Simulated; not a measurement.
```xyz
10

N    -0.0799   -1.3136   -0.5579
C     0.1525   -0.2507    0.3246
S     0.7843   -0.6514    1.9079
C    -0.1197    1.0131    0.0024
O    -0.6007    1.3790   -1.1993
F    -0.0293    2.0278    0.8635
H    -0.3662   -0.9953   -1.4743
H     0.7172   -1.9328   -0.6233
H    -0.1751   -1.5432    2.2217
H    -0.2001    2.2160   -1.4622
```

Geometry: PBE0-D4/def2-TZVP.

The calculation used an electronic-structure code, RKS PBE0-D4/def2-TZVPP.

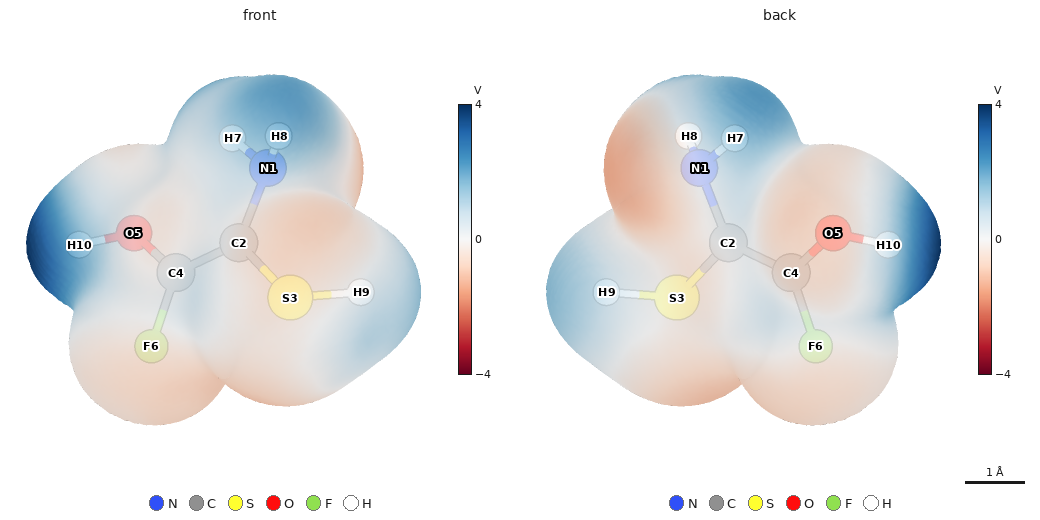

C2H4FNOS. The molecular electrostatic potential painted on the density surface at 0.004 e/bohr³, seen from the front and from behind; the colour scale runs from red (negative) to blue (positive).

Q: Describe the electrostatic potential map.

A: The most negative region (about −1.5 V, or −35 kcal/mol for a unit charge) lies over N1, the most positive (about +3.9 V, or +90 kcal/mol for a unit charge) over H10. N1 is a likely acceptor of a hydrogen bond.

Run time: a run of the PBE0-D4/def2-TZVPP single point behind this (10 atoms in its input) took 3.2 s of wall time on 4 threads of Arm Neoverse V1. The host was shared, so the time is rough. The program was a development build.
